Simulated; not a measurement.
```
CELL_PARAMETERS angstrom
11.46727 0.00000 0.00000
0.00000 11.46727 0.00000
0.00000 0.00000 5.73363
ATOMIC_POSITIONS crystal
Sn 0.00000 0.00000 0.00000
Ge 0.00000 0.50000 0.00000
Ge 0.50000 0.00000 0.00000
Sn 0.50000 0.50000 0.00000
Ge 0.00000 0.25385 0.50000
Ge 0.00000 0.74615 0.50000
Ge 0.50000 0.24615 0.50000
Ge 0.50000 0.75385 0.50000
Ge 0.25385 0.00000 0.50000
Ge 0.24615 0.50000 0.50000
Ge 0.74615 0.00000 0.50000
Ge 0.75385 0.50000 0.50000
Ge 0.25000 0.25000 0.00225
Ge 0.25000 0.75000 0.99775
Ge 0.75000 0.25000 0.99775
Ge 0.75000 0.75000 0.00225
Ge 0.13020 0.13020 0.26323
Ge 0.12388 0.62388 0.24545
Ge 0.62388 0.12388 0.24545
Ge 0.63020 0.63020 0.26323
Ge 0.12388 0.37612 0.75455
Ge 0.13020 0.86980 0.73677
Ge 0.63020 0.36980 0.73677
Ge 0.62388 0.87612 0.75455
Ge 0.37612 0.12388 0.75455
Ge 0.36980 0.63020 0.73677
Ge 0.86980 0.13020 0.73677
Ge 0.87612 0.62388 0.75455
Ge 0.36980 0.36980 0.26323
Ge 0.37612 0.87612 0.24545
Ge 0.87612 0.37612 0.24545
Ge 0.86980 0.86980 0.26323
```

Space group P-4m2; a generated structure, not necessarily the stable one.

These are results of DFT r2SCAN, scalar-relativistic, plane waves, PAW, not measurements.

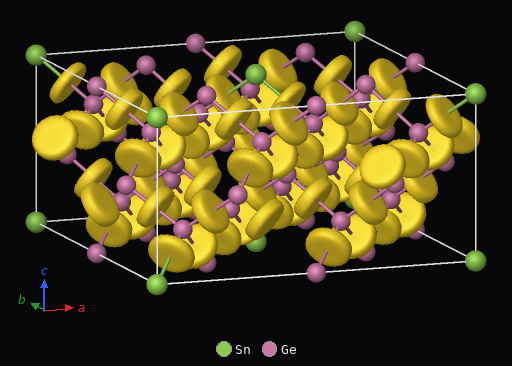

SnGe15. Isosurface of the electron localisation function at 0.6 (yellow), seen slightly off an axis. Core shells and regions of very low density are left out. Sticks mark near contacts.

**Identify the bonds, lone pairs and shells in this picture.**

At this value the surface marks out 56 regions between bonded Ge–Ge atoms (shared pairs) and eight regions between bonded Ge–Sn atoms (shared pairs), counted in one cell of 32 atoms. Regions shared between cells count once.

Values along some short contacts:
Ge–Ge (2.45 Å): the ELF peaks at about 0.80 between the atoms; a shared electron pair. Sn–Ge (2.60 Å): the ELF peaks at about 0.75 between the atoms.

The r2SCAN cell relaxation behind this (32 atoms in its input) took 12 min (wall time) on 8 threads of Intel Xeon Platinum 8375C (Ice Lake), with a peak memory of 12 GiB. Launch command: `dft run input.yaml --threads 8 --pin off --max-ram 16384MiB --backend cpu --events-out ev --progress --plain --runs-dir out`. The host was shared with other jobs. The program was a development build.
